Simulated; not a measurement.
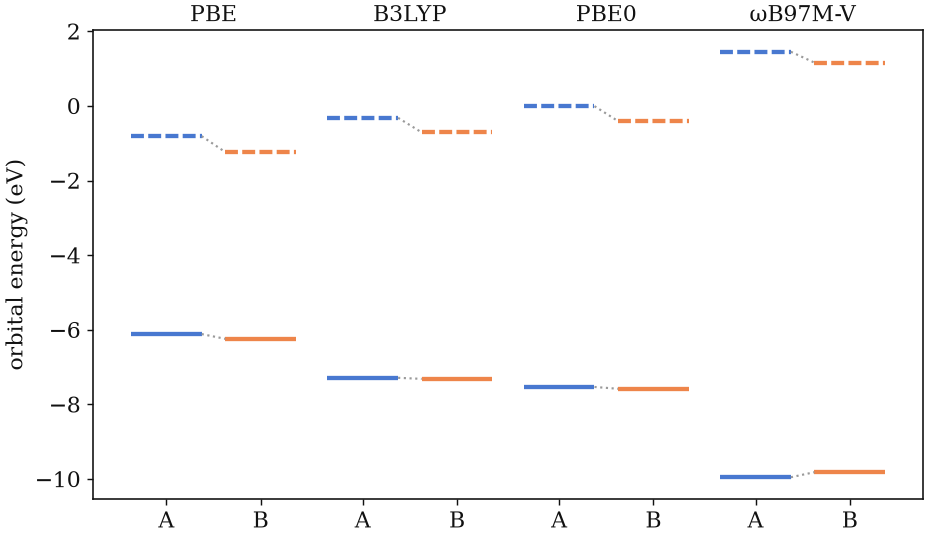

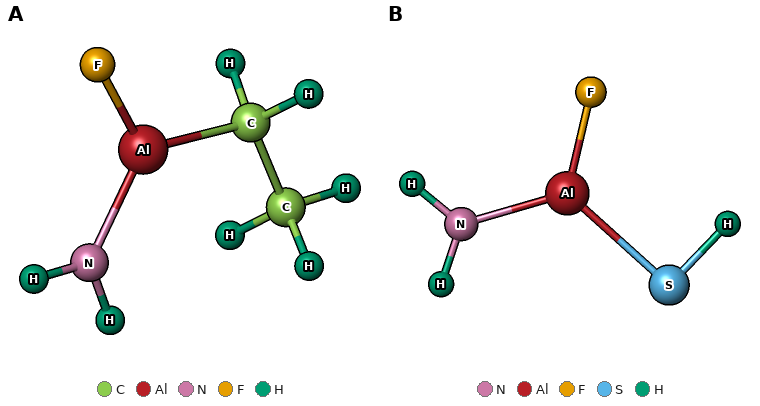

One change: A, C₂H₇AlFN (SMILES C[CH2][Al]([NH2])[F]), becomes B, AlNH₃SF (SMILES [NH2][Al]([F])[SH]). C₂H₅ on Al is replaced by SH. HOMO (solid) and LUMO (dashed) computed in def2-TZVPP at PBE0-D4/def2-TZVP geometries, both minima by their frequencies, gas phase. Empty levels above zero depend strongly on the basis.

Q: What does the change do to HOMO and LUMO?

A: PBE: the HOMO falls by 0.13 eV, the LUMO falls by 0.43 eV, and the separation goes from 5.30 to 5.01 eV. B3LYP: the HOMO falls by 0.03 eV, the LUMO falls by 0.39 eV, and the separation goes from 6.97 to 6.61 eV. PBE0: the HOMO falls by 0.05 eV, the LUMO falls by 0.40 eV, and the separation goes from 7.53 to 7.17 eV. ωB97M-V: the HOMO rises by 0.14 eV, the LUMO falls by 0.29 eV, and the separation goes from 11.40 to 10.98 eV.

Q: Do the functionals agree on the effect?

A: Not on every direction; the HOMO shift lies between −0.13 and 0.14 eV and the LUMO shift between −0.43 and −0.29 eV, while the separations themselves differ by up to 6.1 eV between functionals.

Note: one conformer of each flexible molecule.
